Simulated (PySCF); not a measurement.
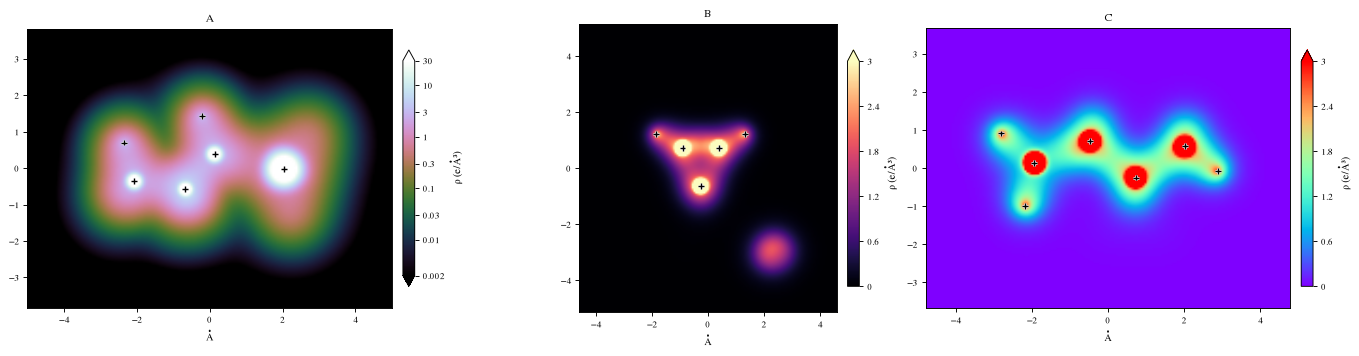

The electron density of 3 systems, each on a plane through atoms (crosses mark nuclei in the plane).

Method: wB97X-D/def2-SVPD, SCF density, gas phase (PySCF).

System 1: C₅H₁₃B (SMILES BCC(C)(C)C), the plane of atoms B1, C2 and C3. Geometry: GFN2-xTB.

| atom | x (Å) | y (Å) | z (Å) |
| --- | --- | --- | --- |
| B | 1.8333 | 1.4054 | -0.3793 |
| C | 1.2306 | -0.0377 | -0.2748 |
| C | -0.2608 | -0.2287 | 0.0527 |
| C | -0.5745 | -1.7284 | 0.0910 |
| C | -1.1247 | 0.4302 | -1.0240 |
| C | -0.5829 | 0.3792 | 1.4191 |
| H | 2.9724 | 1.5037 | -0.6333 |
| H | 1.2102 | 2.3808 | -0.2167 |
| H | 1.4438 | -0.5583 | -1.2159 |
| H | 1.8168 | -0.5913 | 0.4682 |
| H | -0.3585 | -2.1917 | -0.8699 |
| H | -1.6254 | -1.8947 | 0.3202 |
| H | 0.0221 | -2.2273 | 0.8525 |
| H | -2.1810 | 0.2704 | -0.8165 |
| H | -0.9406 | 1.5001 | -1.0638 |
| H | -0.9008 | 0.0094 | -2.0024 |
| H | -1.6291 | 0.2185 | 1.6717 |
| H | -0.3900 | 1.4483 | 1.4199 |
| H | 0.0291 | -0.0788 | 2.1938 |

System 2: C₄H₆Cl₂Ge (SMILES Cl[CH](Cl)[GeH2][CH]1C=C1), the plane of atoms C6, C5 and C7. Geometry: GFN2-xTB.

```
atom    x (Å)    y (Å)    z (Å)
  Cl  -2.1750  -0.7993  -1.0923
   C  -2.0265   0.0895   0.4286
  Cl  -1.9854  -1.0369   1.7926
  Ge  -0.2827   1.0728   0.4092
   C   1.1680  -0.2450   0.2569
   C   1.2887  -1.1317  -0.9590
   C   2.1854  -0.2054  -0.8564
   H  -2.9309   0.6838   0.5349
   H  -0.2607   1.8661   1.6905
   H  -0.3660   2.0203  -0.7594
   H   1.4837  -0.6619   1.2134
   H   0.8498  -1.9557  -1.4649
   H   3.0470   0.3039  -1.2118
```

System 3: C₄H₉GeNO (SMILES C/N=[CH]/[GeH2][C](C)=O), the plane of atoms N2, C1 and H8. Geometry: GFN2-xTB.

```xyz
16

C     2.9351    0.3340    0.4530
N     1.5885   -0.1310    0.5652
C     1.0561   -0.7918   -0.3621
Ge   -0.8119   -1.3337   -0.1362
C    -1.9897    0.1085   -0.9155
C    -2.3865    1.1901    0.0372
O    -2.2944    0.0838   -2.0778
H     3.4136    0.0635   -0.4981
H     2.9320    1.4190    0.5663
H     3.5075   -0.0813    1.2834
H     1.5966   -1.0276   -1.2915
H    -1.0696   -1.5076    1.3331
H    -1.0538   -2.6284   -0.8604
H    -2.8899    2.0106   -0.4699
H    -3.0481    0.7560    0.7868
H    -1.4931    1.5448    0.5514
```

Which map belongs to which system?

Answer. Panel A is system 3, C₄H₉GeNO: the plane holds C, N, Ge and H. C–N (1.26 Å): ρ is about 2.9 e/Å³ halfway. Panel B is system 2, C₄H₆Cl₂Ge: the plane holds C and H. C–C (1.29 Å): ρ is about 2.3 e/Å³ halfway. Panel C is system 1, C₅H₁₃B: the plane holds B, C and H. C–C (1.54 Å): ρ is about 1.6 e/Å³ halfway.

Time and hardware: 3 timed runs behind this (TDDFT wB97X-D/def2-SVPD; inputs of 13 to 19 atoms) took 89 s to 2.1 min of wall time each, on one thread of Arm Neoverse N1. The hosts were shared with other jobs, which can slow a run.
